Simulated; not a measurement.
**K2Nb: one candidate structure**

Where does K2Nb go from the start given, ThCu2 type (P6/mmm, No. 191)?

Program: an electronic-structure code. Level of theory: DFT PBE, scalar-relativistic, plane waves, PAW. These are calculated values, not measurements.

**1. The structure to begin with**

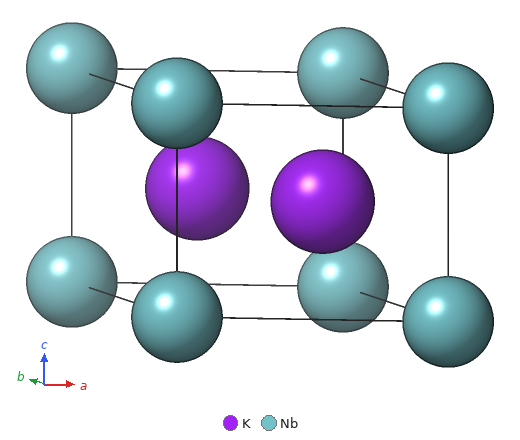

The starting structure, seen slightly off an axis (potassium purple, niobium teal). Atoms on the faces are drawn again on the opposite ones.

Coordinates:

```cif
data_structure
_symmetry_space_group_name_H-M 'P 1'
_symmetry_Int_Tables_number 1
_cell_length_a 5.0207
_cell_length_b 5.0207
_cell_length_c 3.9637
_cell_angle_alpha 90.000
_cell_angle_beta 90.000
_cell_angle_gamma 120.000
_cell_volume 86.53
loop_
_atom_site_label
_atom_site_type_symbol
_atom_site_fract_x
_atom_site_fract_y
_atom_site_fract_z
_atom_site_occupancy
K1 K 0.33333 0.66667 0.50000 1
K2 K 0.66667 0.33333 0.50000 1
Nb1 Nb 0.00000 0.00000 0.00000 1
```

**2. Probe: one point at the start**

Contents of input.yaml:

```yaml
crystal:
  lattice:
    - [5.0207168267, 0.0, 0.0]
    - [-2.5103584133, 4.3480683172, 0.0]
    - [0.0, 0.0, 3.963724209]
  atoms:
    - { symbol: K, position: [0.3333333333, 0.6666666667, 0.5] }
    - { symbol: K, position: [0.6666666667, 0.3333333333, 0.5] }
    - { symbol: Nb, position: [0.0, 0.0, 0.0] }
basis:
  ecutwfc: 420
kpoints:
  mp_grid: { grid: [6, 6, 4] }
hamiltonian:
  xc: pbe
scf:
  occupations: { method: gaussian, width: 0.1 }
  lower_state_search: "off"
output:
  forces: true
  stress: true
  eigenvalues: true
```

Started as:

```sh
> dft run input.yaml --threads 1 --pin off --max-ram 2560MiB --backend cpu --events-out ev --progress --plain --runs-dir out
```

The log of the run (excerpt; [...] marks lines left out):

```text
Warning: RAYON_NUM_THREADS=1 ignored (pool sized by the plan → 1); use --threads N
[...]
Pseudopotentials: kind: paw
Pseudopotential: K, paw, valence charge 9, recommended cutoff 420 eV (normal), K.paw
Pseudopotential: Nb, paw, valence charge 13, recommended cutoff 420 eV (normal), Nb.paw
Functional definition: PBE
[...]
Crystal: 3 atoms, lattice volume = 86.530 Å³
Basis set: ecut = 420 eV, 1687 PW (Γ), exchange–correlation on 72×72×54 points (8 copies of the dense FFT grid, shifted against one another)
Bands: 20, of which v1, the nominal top of the filled ones, is band 16 counted from 1 (15 counted from 0)
Symmetry: 24 space group operations
Space group: P6/mmm (ITA 191), of the structure as read, at distance tolerance 4.4e-5 Å
k-points: 21 of 144
[...]
SCF iter   1: F=—  HF=-7621.540375 eV  |F-HF|=—  |Δ(HF+E_count)|=         —  Δρ=3.54e-3  dr2=7.73e-3  ethr=1.77e-3  ⟨swp⟩=5.3  Hψ=2108  notcnv=0
[...]
SCF iter   7: F=-7621.539657 eV  HF=-7621.539657 eV  |F-HF|=4.04e-10  |Δ(HF+E_count)|=   7.99e-9  Δρ=2.68e-6  dr2=8.55e-9  ethr=3.23e-10  ⟨swp⟩=4.6  Hψ=1541  notcnv=0
[...]
SCF converged after 7 iterations
Free energy (F): -7621.539657 eV
[...]
E sigma→0 (E₀):  -7621.519179 eV
Entropy (-TS):   -0.040956 eV (-13.652 meV/atom)
Fermi energy:    7.972026 eV
[...]
--- Forces (eV/Å), atoms counted from 1 ---
  atom   1  K     -0.00000000     0.00000000     0.00000000
  atom   2  K      0.00000000     0.00000000     0.00000000
  atom   3  Nb    -0.00000000    -0.00000000     0.00000000
[...]
--- Stress (GPa, compression-positive) ---
        9.342592      -0.000000       0.000000
       -0.000000       9.342592       0.000000
        0.000000       0.000000      -1.449922
  P = ⅓ Tr σ = 5.7451 GPa (57.451 kbar)
--- Band table (eV; the first three rows and the last of 21) ---
  k-point 0: bands = ["-47.1026", "-23.2541", "-23.1831", "-23.1831", "-23.1271", "-22.7733", "-7.2723", "-7.2723", "-6.5778", "-6.1490", "-6.0654", "-6.0654", "4.5547", "6.9482", "7.9951", "7.9951", "8.5894", "8.5894", "10.7001", "10.7001"]
[...]
```

Wall time 2.4 s (1 thread of Intel Xeon Platinum 8488C (Sapphire Rapids), shared host); peak memory 0.38 GiB.

From the probe: pressure 5.7 GPa, largest force 0.00 eV/Å, gap on this mesh none (metal). With stress or forces this large, a rough relaxation on a coarse mesh goes ahead of the careful one.

**3. Coarse relaxation**

input.yaml, as its differences from that of step 2:

```diff
@@ -22 +22,6 @@
   eigenvalues: true
+relax:
+  adjacent_minimum: "off"
+  f_tol: 0.04
+  max_steps: 70
+  cell: { stress_tol: 0.4 }
```

Started as:

```sh
> dft run input.yaml --threads 1 --pin off --max-ram 2560MiB --backend cpu --events-out ev --progress --plain --runs-dir out
```

The log of the run:

```text
Warning: RAYON_NUM_THREADS=1 ignored (pool sized by the plan → 1); use --threads N
Engine: dft, x86_64-unknown-linux-gnu
[... 4 set-up lines as earlier in the session ...]
  parameter kappa = 0.804
  parameter beta = 0.06672455060314922
  exchange = pbe_x(kappa = kappa, mu = beta*pi^2/3)
  correlation = pbe_c(beta = beta)
Crystal: 3 atoms, lattice volume = 86.530 Å³
Basis set: ecut = 420 eV, 1687 PW (Γ), exchange–correlation on 72×72×54 points (8 copies of the dense FFT grid, shifted against one another)
Bands: 20, of which v1, the nominal top of the filled ones, is band 16 counted from 1 (15 counted from 0)
[... 2 set-up lines as earlier in the session ...]
k-points: 21 of 144
Non-local potential: K, projectors of the file, l = 0: 3, l = 1: 2, l = 2: 2
Non-local potential: Nb, projectors of the file, l = 0: 3, l = 1: 2, l = 2: 2, l = 3: 1
PAW form: soft (Blöchl's): semilocal exchange-correlation on the pseudo side does not see the compensation charge
PAW one-centre angular grid: K, 110 points (default); XC on 64 Gauss nodes
PAW one-centre angular grid: Nb, 590 points (default); XC on 64 Gauss nodes
Initial density: superposition of atomic densities (neutral atoms: chi_scale 0, normalization atom), corrected by the library's trained network
Initial wavefunctions: pseudopotential atomic-orbital guess
Functional: x = pbe(κ = 0.804, μ = 0.2195149727645171), c = pbe(β = 0.06672455060314922)
SCF iter   1: F=—  HF=-7621.540375 eV  |F-HF|=—  |Δ(HF+E_count)|=         —  Δρ=3.54e-3  dr2=7.73e-3  ethr=1.77e-3  ⟨swp⟩=5.3  Hψ=2108  notcnv=0
preconditioner: auto → Kerker (q_TF=auto, 2.299 Å⁻¹)  [metal: Δε(μ)=0.018 eV  Ē_g=10.666 eV  σ=0.100 eV  W_gap=0.10  n_scr=20 (ndim 8)  ℏωp=17.4 eV  f_vac=0.000  D(μ)=8.25/eV (n_scr^D=118)]
SCF iter   2: F=—  HF=-7621.539334 eV  |F-HF|=—  |Δ(HF+E_count)|=   1.04e-3  Δρ=1.77e-3  dr2=1.12e-3  ethr=2.50e-5  ⟨swp⟩=1.4  Hψ=599  notcnv=0
SCF iter   3: F=—  HF=-7621.539598 eV  |F-HF|=—  |Δ(HF+E_count)|=   2.65e-4  Δρ=7.66e-4  dr2=3.23e-4  ethr=3.61e-6  ⟨swp⟩=1.0  Hψ=420  notcnv=0
SCF iter   4: F=—  HF=-7621.539687 eV  |F-HF|=—  |Δ(HF+E_count)|=   8.82e-5  Δρ=1.77e-4  dr2=3.65e-5  ethr=1.04e-6  ⟨swp⟩=2.0  Hψ=483  notcnv=0
SCF iter   5: F=—  HF=-7621.539657 eV  |F-HF|=—  |Δ(HF+E_count)|=   2.95e-5  Δρ=6.46e-5  dr2=6.48e-6  ethr=1.18e-7  ⟨swp⟩=2.0  Hψ=493  notcnv=0
SCF iter   6: F=—  HF=-7621.539657 eV  |F-HF|=—  |Δ(HF+E_count)|=   2.61e-7  Δρ=1.48e-5  dr2=2.93e-7  ethr=2.09e-8  ⟨swp⟩=3.0  Hψ=742  notcnv=0
SCF iter   7: F=-7621.539657 eV  HF=-7621.539657 eV  |F-HF|=4.12e-10  |Δ(HF+E_count)|=   8.05e-9  Δρ=2.68e-6  dr2=8.55e-9  ethr=3.23e-10  ⟨swp⟩=4.6  Hψ=1532  notcnv=0
SCF 1 converged in 7 iterations: F = -7621.539657 eV  dr2 = 8.55e-9
relax step   1: F+E_penalty+E_count = -7621.53965694 eV  Δ(F+E_penalty+E_count) = +0.000e0 eV  max|allowed force component| = 4.626e-18 eV/Å  Δτ_max = 0.0000 Å  P = +5.745 GPa  Ω = 86.530 Å³  (7 SCF iters, dr2 threshold 1.00e-7 eV, accepted)
Crystal: 3 atoms, lattice volume = 93.364 Å³
Basis set: ecut = 420 eV, 1819 PW (Γ), exchange–correlation on 72×72×54 points (8 copies of the dense FFT grid, shifted against one another)
Initial density: handed on by an earlier stage of this run
Initial wavefunctions: those handed on with the density
iter 1 solved again at ethr=1.13e-4 eV; its pass at ethr=3.10e-3 eV (dr2=3.51e-2 eV) is discarded
SCF iter   1: F=—  HF=-7621.995522 eV  |F-HF|=—  |Δ(HF+E_count)|=         —  Δρ=4.67e-3  dr2=3.53e-2  ethr=1.13e-4  ⟨swp⟩=1.0  Hψ=2684  notcnv=0
preconditioner: auto → Kerker (q_TF=auto, 2.270 Å⁻¹)  [metal: Δε(μ)=0.031 eV  Ē_g=10.449 eV  σ=0.100 eV  W_gap=0.17  n_scr=20 (ndim 8)  ℏωp=16.8 eV  f_vac=0.000  D(μ)=8.70/eV (n_scr^D=118)]
SCF iter   2: F=—  HF=-7621.990096 eV  |F-HF|=—  |Δ(HF+E_count)|=   5.43e-3  Δρ=1.74e-3  dr2=3.36e-3  ethr=1.13e-4  ⟨swp⟩=2.0  Hψ=480  notcnv=0
SCF iter   3: F=—  HF=-7621.990033 eV  |F-HF|=—  |Δ(HF+E_count)|=   6.33e-5  Δρ=8.76e-4  dr2=1.08e-3  ethr=1.09e-5  ⟨swp⟩=1.0  Hψ=420  notcnv=0
SCF iter   4: F=—  HF=-7621.990086 eV  |F-HF|=—  |Δ(HF+E_count)|=   5.34e-5  Δρ=2.09e-4  dr2=7.00e-5  ethr=3.48e-6  ⟨swp⟩=1.6  Hψ=438  notcnv=0
SCF iter   5: F=—  HF=-7621.990060 eV  |F-HF|=—  |Δ(HF+E_count)|=   2.64e-5  Δρ=9.96e-5  dr2=1.46e-5  ethr=2.26e-7  ⟨swp⟩=2.6  Hψ=671  notcnv=0
SCF iter   6: F=—  HF=-7621.990058 eV  |F-HF|=—  |Δ(HF+E_count)|=   1.85e-6  Δρ=3.25e-5  dr2=9.19e-7  ethr=4.72e-8  ⟨swp⟩=2.0  Hψ=514  notcnv=0
SCF iter   7: F=-7621.990058 eV  HF=-7621.990058 eV  |F-HF|=1.13e-8  |Δ(HF+E_count)|=   2.24e-8  Δρ=6.97e-6  dr2=3.77e-8  ethr=9.68e-10  ⟨swp⟩=4.9  Hψ=1507  notcnv=0
SCF 2 converged in 7 iterations: F = -7621.990058 eV  dr2 = 3.77e-8
relax step   2: F+E_penalty+E_count = -7621.99005771 eV  Δ(F+E_penalty+E_count) = -4.504e-1 eV  max|allowed force component| = 2.467e-17 eV/Å  Δτ_max = 0.0000 Å  P = +3.262 GPa  Ω = 93.364 Å³  energy of the carried Pulay correction = -3.236e-4 eV  (7 SCF iters, dr2 threshold 3.00e-7 eV, accepted)
Crystal: 3 atoms, lattice volume = 97.902 Å³
Basis set: ecut = 420 eV, 1927 PW (Γ), exchange–correlation on 72×72×54 points (8 copies of the dense FFT grid, shifted against one another)
iter 1 solved again at ethr=5.58e-5 eV; its pass at ethr=3.10e-3 eV (dr2=1.73e-2 eV) is discarded
SCF iter   1: F=—  HF=-7622.376409 eV  |F-HF|=—  |Δ(HF+E_count)|=         —  Δρ=3.56e-3  dr2=1.72e-2  ethr=5.58e-5  ⟨swp⟩=1.3  Hψ=2669  notcnv=0
preconditioner: auto → Kerker (q_TF=auto, 2.252 Å⁻¹)  [metal: Δε(μ)=0.010 eV  Ē_g=10.412 eV  σ=0.100 eV  W_gap=0.06  n_scr=20 (ndim 8)  ℏωp=16.4 eV  f_vac=0.000  D(μ)=9.56/eV (n_scr^D=124)]
SCF iter   2: F=—  HF=-7622.374470 eV  |F-HF|=—  |Δ(HF+E_count)|=   1.94e-3  Δρ=1.49e-3  dr2=2.88e-3  ethr=5.54e-5  ⟨swp⟩=1.9  Hψ=448  notcnv=0
SCF iter   3: F=—  HF=-7622.374600 eV  |F-HF|=—  |Δ(HF+E_count)|=   1.30e-4  Δρ=8.02e-4  dr2=1.21e-3  ethr=9.28e-6  ⟨swp⟩=1.0  Hψ=420  notcnv=0
SCF iter   4: F=—  HF=-7622.374655 eV  |F-HF|=—  |Δ(HF+E_count)|=   5.47e-5  Δρ=1.95e-4  dr2=6.25e-5  ethr=3.90e-6  ⟨swp⟩=2.0  Hψ=465  notcnv=0
SCF iter   5: F=—  HF=-7622.374649 eV  |F-HF|=—  |Δ(HF+E_count)|=   5.48e-6  Δρ=4.05e-5  dr2=1.45e-6  ethr=2.02e-7  ⟨swp⟩=2.6  Hψ=644  notcnv=0
SCF iter   6: F=-7622.374650 eV  HF=-7622.374650 eV  |F-HF|=2.45e-8  |Δ(HF+E_count)|=   4.43e-7  Δρ=9.92e-6  dr2=1.31e-7  ethr=9.68e-10  ⟨swp⟩=5.1  Hψ=1746  notcnv=0
SCF 3 converged in 6 iterations: F = -7622.374650 eV  dr2 = 1.31e-7
relax step   3: F+E_penalty+E_count = -7622.37464964 eV  Δ(F+E_penalty+E_count) = -3.846e-1 eV  max|allowed force component| = 3.855e-17 eV/Å  Δτ_max = 0.0000 Å  P = +1.883 GPa  Ω = 97.902 Å³  energy of the carried Pulay correction = -5.172e-4 eV  (6 SCF iters, dr2 threshold 3.00e-7 eV, accepted)
[... from here on, the SCF cycles and remarks between the steps are left out ...]
relax step   4: F+E_penalty+E_count = -7622.68245904 eV  Δ(F+E_penalty+E_count) = -3.078e-1 eV  max|allowed force component| = 4.934e-17 eV/Å  Δτ_max = 0.0000 Å  P = +1.262 GPa  Ω = 99.737 Å³  energy of the carried Pulay correction = -5.838e-4 eV  (7 SCF iters, dr2 threshold 3.00e-7 eV, accepted)
relax step   5: F+E_penalty+E_count = -7622.93429313 eV  Δ(F+E_penalty+E_count) = -2.518e-1 eV  max|allowed force component| = 2.621e-17 eV/Å  Δτ_max = 0.0000 Å  P = +0.991 GPa  Ω = 99.757 Å³  energy of the carried Pulay correction = -5.714e-4 eV  (7 SCF iters, dr2 threshold 3.00e-7 eV, accepted)
relax step   6: F+E_penalty+E_count = -7623.13117732 eV  Δ(F+E_penalty+E_count) = -1.969e-1 eV  max|allowed force component| = 6.168e-18 eV/Å  Δτ_max = 0.0000 Å  P = +0.832 GPa  Ω = 98.843 Å³  energy of the carried Pulay correction = -5.187e-4 eV  (7 SCF iters, dr2 threshold 3.00e-7 eV, accepted)
relax step   7: F+E_penalty+E_count = -7623.29400353 eV  Δ(F+E_penalty+E_count) = -1.628e-1 eV  max|allowed force component| = 2.313e-17 eV/Å  Δτ_max = 0.0000 Å  P = +0.012 GPa  Ω = 99.188 Å³  energy of the carried Pulay correction = -5.191e-4 eV  (7 SCF iters, dr2 threshold 3.00e-7 eV, accepted)
relax step   8: F+E_penalty+E_count = -7623.32064320 eV  Δ(F+E_penalty+E_count) = -2.664e-2 eV  max|allowed force component| = 1.388e-17 eV/Å  Δτ_max = 0.0000 Å  P = +0.949 GPa  Ω = 95.797 Å³  energy of the carried Pulay correction = -3.560e-4 eV  (6 SCF iters, dr2 threshold 3.00e-7 eV, accepted)
relax step   9: F+E_penalty+E_count = -7623.33331791 eV  Δ(F+E_penalty+E_count) = -1.267e-2 eV  max|allowed force component| = 2.621e-17 eV/Å  Δτ_max = 0.0000 Å  P = -0.152 GPa  Ω = 99.175 Å³  energy of the carried Pulay correction = -5.112e-4 eV  (6 SCF iters, dr2 threshold 3.00e-7 eV, accepted)
relax step  10: F+E_penalty+E_count = -7623.33534695 eV  Δ(F+E_penalty+E_count) = -2.029e-3 eV  max|allowed force component| = 3.084e-18 eV/Å  Δτ_max = 0.0000 Å  P = -0.038 GPa  Ω = 98.688 Å³  energy of the carried Pulay correction = -4.878e-4 eV  (5 SCF iters, dr2 threshold 3.00e-7 eV, accepted)
relax step  11: F+E_penalty+E_count = -7623.43558201 eV  Δ(F+E_penalty+E_count) = -1.002e-1 eV  max|allowed force component| = 9.252e-18 eV/Å  Δτ_max = 0.0000 Å  P = +1.300 GPa  Ω = 98.688 Å³  stress off target by 1.89e0 GPa  SCF on the basis re-selected at this cell (its energy is not comparable with the rows above)  (6 SCF iters)
relax step  12: F+E_penalty+E_count = -7623.47037660 eV  Δ(F+E_penalty+E_count) = -3.479e-2 eV  max|allowed force component| = 1.234e-17 eV/Å  Δτ_max = 0.0000 Å  P = +0.059 GPa  Ω = 104.652 Å³  energy of the carried Pulay correction = -3.164e-4 eV  (6 SCF iters, dr2 threshold 3.00e-7 eV, accepted)
relax step  13: F+E_penalty+E_count = -7623.47272156 eV  Δ(F+E_penalty+E_count) = -2.345e-3 eV  max|allowed force component| = 4.626e-18 eV/Å  Δτ_max = 0.0000 Å  P = -0.043 GPa  Ω = 105.663 Å³  energy of the carried Pulay correction = -3.818e-4 eV  (5 SCF iters, dr2 threshold 3.00e-7 eV, accepted)
iter 1 solved again at ethr=2.87e-7 eV; its pass at ethr=3.10e-3 eV (dr2=8.88e-5 eV) is discarded
SCF iter   1: F=—  HF=-7623.473284 eV  |F-HF|=—  |Δ(HF+E_count)|=         —  Δρ=6.02e-5  dr2=6.16e-7  ethr=2.87e-7  ⟨swp⟩=2.6  Hψ=3181  notcnv=0
preconditioner: auto → Kerker (q_TF=auto, 2.224 Å⁻¹)  [metal: Δε(μ)=0.009 eV  Ē_g=2.265 eV  σ=0.100 eV  W_gap=0.05  n_scr=18 (ndim 8)  ℏωp=9.6 eV  f_vac=0.000  D(μ)=6.51/eV (n_scr^D=74)]
SCF iter   2: F=—  HF=-7623.473037 eV  |F-HF|=—  |Δ(HF+E_count)|=   2.47e-4  Δρ=3.15e-5  dr2=1.88e-7  ethr=1.99e-9  ⟨swp⟩=2.0  Hψ=729  notcnv=0
SCF iter   3: F=—  HF=-7623.473040 eV  |F-HF|=—  |Δ(HF+E_count)|=   3.36e-6  Δρ=3.71e-6  dr2=1.74e-8  ethr=6.06e-10  ⟨swp⟩=2.7  Hψ=741  notcnv=0
SCF iter   4: F=—  HF=-7623.473040 eV  |F-HF|=—  |Δ(HF+E_count)|=   5.48e-9  Δρ=1.75e-6  dr2=4.41e-9  ethr=5.61e-11  ⟨swp⟩=1.1  Hψ=432  notcnv=0
SCF iter   5: F=-7623.473040 eV  HF=-7623.473040 eV  |F-HF|=4.55e-11  |Δ(HF+E_count)|=   4.31e-9  Δρ=3.01e-7  dr2=2.05e-10  ethr=6.19e-12  ⟨swp⟩=4.4  Hψ=1388  notcnv=0
SCF 14 converged in 5 iterations: F = -7623.473040 eV  dr2 = 2.05e-10
relax step  14: F+E_penalty+E_count = -7623.47304048 eV  Δ(F+E_penalty+E_count) = -3.189e-4 eV  max|allowed force component| = 4.626e-18 eV/Å  Δτ_max = 0.0000 Å  P = -0.046 GPa  Ω = 105.663 Å³  stress off target by 1.36e-1 GPa  SCF on the basis re-selected at this cell (its energy is not comparable with the rows above)  (5 SCF iters)
basis re-selected at this cell: Δ(F+E_penalty+E_count) = -3.189e-4 eV, ΔP = -0.003 GPa vs the last step (what re-selecting the basis moved, of the pressure what is left beyond the Pulay correction that the steps carried, after the strain that the cell walked since its last selection, with what the two solves' SCF thresholds leave and, on support functions, any second-order correction that the steps lacked; it is no measure of the basis error at this ecutwfc). This SCF's stress stands 1.36e-1 GPa from its target on what of the cell is left free (relax.cell.stress_tol is 4.00e-1 GPa) and its largest allowed force component is 4.63e-18 eV/Å (relax.f_tol is 4.00e-2 eV/Å): within both
SCF converged after 5 iterations
Free energy (F): -7623.473040 eV
Harris-Foulkes:  -7623.473040 eV  (|F-HF|=4.55e-11)
Internal energy: -7623.440478 eV  (E = F + TS)
E sigma→0 (E₀):  -7623.456759 eV
Entropy (-TS):   -0.032563 eV (-10.854 meV/atom)
Fermi energy:    6.324894 eV
--- Per-component energies (eV) ---
  E_band       = -421.678576
  E_kinetic    = 896.463077
  E_local      = -2413.260691  (includes V_loc(G=0)·N_el)
  E_nonlocal   = 148.608408
  E_hartree    = 824.441514
  E_xc         = -441.011002
  E_vxc        = -536.263740  (∫ρ·V_xc dr)
  E_paw        = -4637.787863  (= ΣΔE_a)
  E_vpaw       = -166.108632  (= ΣTr[D̂ρ^β])
  E_aug_tail   = 0.000001  (compensation charges beyond the density's cutoff)
  E_ewald      = -2000.893922
  E_smearing   = -0.032563  (= −TS)
  E_closure    = -0.000000  (closes the sum)
  Σ components = -7623.473040   (vs F -7623.473040, Δ=0.00e0)
--- Forces (eV/Å), atoms counted from 1 ---
  atom   1  K     -0.00000000     0.00000000     0.00000000
  atom   2  K      0.00000000    -0.00000000     0.00000000
  atom   3  Nb     0.00000000     0.00000000     0.00000000
  max |Σ_I F_I| component: 1.00e-30 eV/Å
--- Stress (GPa, compression-positive) ---
       -0.135924       0.000000       0.000000
        0.000000      -0.135924       0.000000
        0.000000       0.000000       0.133769
  P = ⅓ Tr σ = -0.0460 GPa (-0.460 kbar)
--- Band table (eV; the first three rows and the last of 21) ---
  k-point 0: bands = ["-48.8945", "-25.8307", "-25.7993", "-24.9575", "-24.9575", "-24.2924", "-9.2812", "-9.2812", "-9.0895", "-9.0895", "-8.2089", "-8.1910", "2.8030", "4.4397", "5.8945", "5.8945", "6.8932", "6.8932", "9.0552", "9.1786"]
  k-point 1: bands = ["-48.8334", "-25.6263", "-25.5974", "-24.8993", "-24.8993", "-24.8160", "-9.4411", "-9.3953", "-9.0864", "-9.0864", "-8.9181", "-8.9181", "4.3195", "6.0062", "6.0062", "6.3313", "6.3313", "6.5486", "9.1295", "9.1295"]
  k-point 2: bands = ["-48.7713", "-25.4091", "-25.3823", "-25.3077", "-24.8404", "-24.8404", "-10.5115", "-10.4477", "-8.8803", "-8.8803", "-8.7382", "-8.7382", "5.0040", "5.0040", "6.7819", "6.7819", "6.9085", "7.8537", "9.1483", "9.1483"]
  k-point 20: bands = ["-48.7713", "-25.3952", "-25.3952", "-25.3088", "-24.8404", "-24.8404", "-10.4794", "-10.4794", "-8.8989", "-8.8100", "-8.8100", "-8.7190", "4.9798", "4.9798", "6.4825", "7.2389", "7.2389", "8.2785", "8.2785", "8.8853"]
--- Relaxed structure (12 steps of the walk, 12 accepted, 2 SCFs on fresh bases) ---
  F+E_penalty+E_count = -7623.47304048 eV   max|allowed force component| = 4.626e-18 eV/Å   (the final SCF, on the basis selected at the relaxed cell)
  cell:  # Å, volume = 105.6631 Å³
    - [6.5921989854939325, -3.790336648447524e-11, 0.0]
    - [-3.296099492714142, 5.7090117882586995, 0.0]
    - [0.0, 0.0, 2.807579048117351]
  atoms:
    - { symbol: K, position: [0.33333333333333337, 0.6666666666666667, 0.5] }
    - { symbol: K, position: [0.6666666666666667, 0.33333333333333337, 0.5] }
    - { symbol: Nb, position: [1.6717324244476698e-34, 1.2549944276600286e-34, 0.0] }
```

Run time: 29 s. Hardware: 1 thread of Intel Xeon Platinum 8488C (Sapphire Rapids), shared host; peak memory 0.42 GiB.

Relaxation path:

```
step  energy from step 1 (eV/cell)  largest force component (eV/Å)  pressure (GPa)  volume (Å³)
   1                        0.0000                          0.0000            5.75        86.53
   2                       -0.4504                          0.0000            3.26        93.36
   3                       -0.8350                          0.0000            1.88        97.90
   4                       -1.1428                          0.0000            1.26        99.74
   5                       -1.3946                          0.0000            0.99        99.76
   6                       -1.5915                          0.0000            0.83        98.84
   7                       -1.7543                          0.0000            0.01        99.19
   8                       -1.7810                          0.0000            0.95        95.80
   9                       -1.7937                          0.0000           -0.15        99.18
  10                       -1.7957                          0.0000           -0.04        98.69
  11                       -1.8959                          0.0000            1.30        98.69
  12                       -1.9307                          0.0000            0.06       104.65
  13                       -1.9331                          0.0000           -0.04       105.66
  14                       -1.9334                          0.0000           -0.05       105.66
```

Step 1 is the start. Steps 11, 14 each repeat the geometry before them on a plane-wave basis chosen anew, so the energy can jump there without any move.

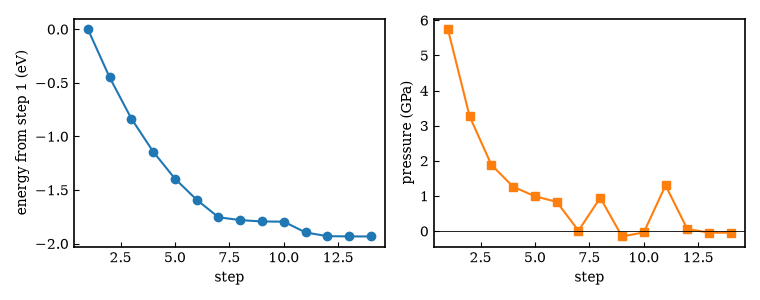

Energy and pressure along the relaxation.

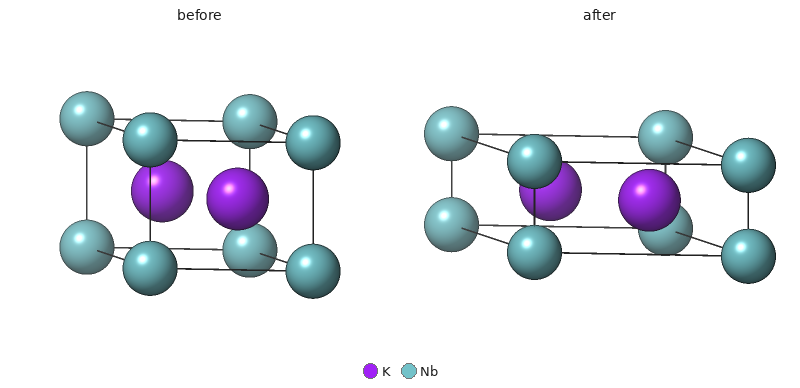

The structure before (left) and after (right) the relaxation, drawn at the same scale.

|  | before | after | change |
| --- | --- | --- | --- |
| a (Å) | 5.021 | 6.592 | +31.3 % |
| b (Å) | 5.021 | 6.592 | +31.3 % |
| c (Å) | 3.964 | 2.808 | -29.2 % |
| volume (Å³/atom) | 28.84 | 35.22 | +22.1 % |
| shortest distance (Å) | 2.899 | 2.808 | -3.1 % |
| space group (0.01 Å) | P6/mmm | P6/mmm | same |

Forces and stress were held to the start's 24 operations: a distortion of lower symmetry was not tested.

(Part 1 of 2 ends here.)
